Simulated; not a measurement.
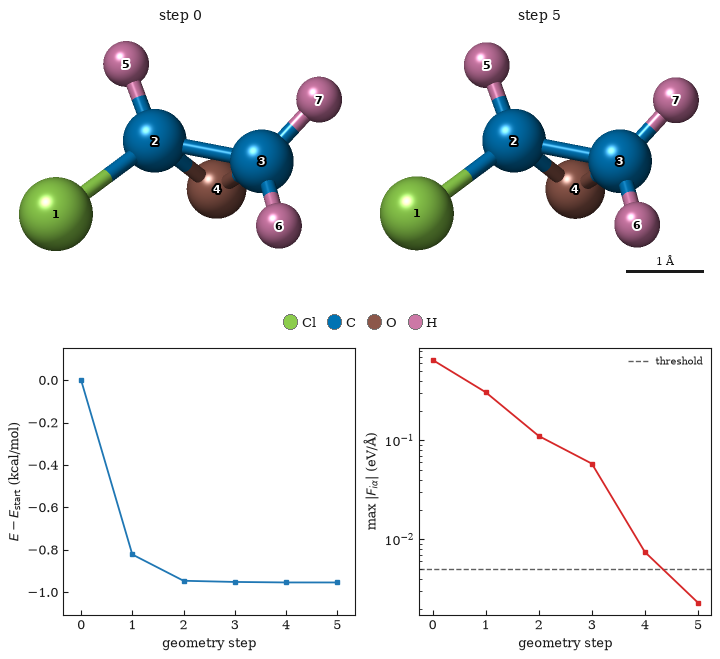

First and last geometry of a relaxation of C2H3ClO, with the history of the run. The picture is a ball-and-stick view, seen at a tilt.

The start comes from PBE-D4/def2-SVP.

Computed with RKS PBE0-D4/def2-TZVP. (force threshold 0.005 eV/Å; at most 150 steps)

Question: What do the curves and the structures tell?

Answer: It converged. The largest moves after the best rigid fit, 0.031 Å, are those of Cl1 and H7. Largest moves by element: Cl 0.031 Å, H 0.030 Å, O 0.016 Å, C 0.011 Å. Near-neighbour distances that change, for instance: Cl1–C2 1.785 → 1.755 Å, C2–H5 1.105 → 1.085 Å, C3–H6 1.105 → 1.085 Å, C2–C3 1.469 → 1.452 Å. After 5 geometry steps the energy has fallen by 0.95 kcal/mol. The largest force component goes from 0.65 to 0.0023 eV/Å.

Cost: the PBE0-D4/def2-TZVP relaxation behind this (7 atoms in its input) took 11 s of wall time on 4 threads (processor not recorded). The program was a development build.
